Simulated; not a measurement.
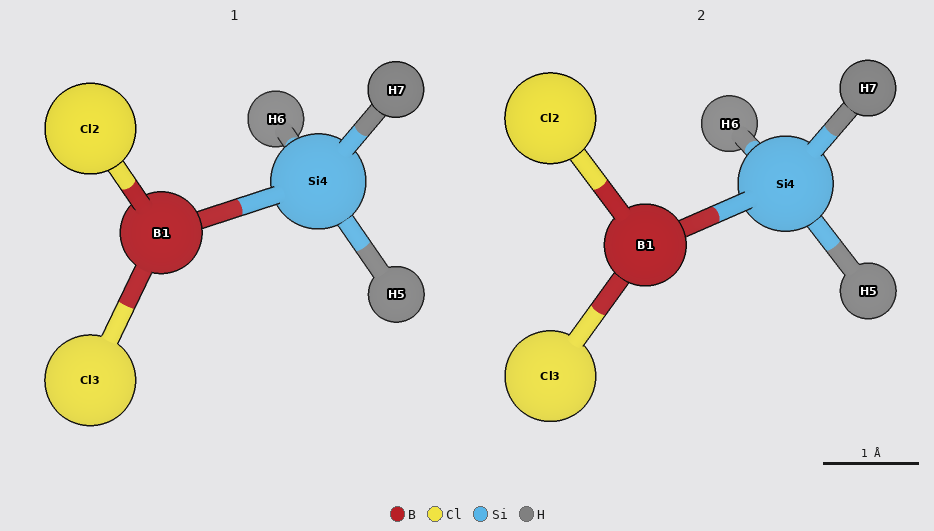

Two geometries of BSiH3Cl2, drawn at one scale. One is the start of a relaxation, the other its converged end. A ball-and-stick model, seen at a tilt.

These are results of RKS PBE0-D4/def2-TZVP, not measurements. Set-up: force threshold 0.005 eV/Å; at most 200 steps.

Which of the two is the end point?

Structure 1 is the relaxed one. It is one of the separated products of a reaction. The energy falls by 13.9 kcal/mol in 6 geometry steps. Largest force component: 3.1 eV/Å at the start, 0.0011 eV/Å at the end. The largest move after the best rigid fit is that of B1, 0.33 Å. Largest moves by element: B 0.33 Å, Cl 0.19 Å, H 0.18 Å, Si 0.05 Å. Among the contacts that change: B1–Cl2 1.831 → 1.744 Å, Si4–H5 1.491 → 1.486 Å, B1–Si4 2.024 → 2.020 Å. Among the angles between lasting bonds that change: Cl2–B1–Si4 114.6° → 120.8°, Cl2–B1–Cl3 113.8° → 118.4°, B1–Si4–H6 109.8° → 107.5°.

Time and hardware: the PBE0-D4/def2-TZVP relaxation behind this (7 atoms in its input) took 4 s of wall time on 8 threads of AMD EPYC 9R45. Command: `dft run in.yaml --threads 8 --pin off --events-out ev --progress --plain --max-ram 19148MiB`. The host was shared, so the time is rough. The program was a development build.
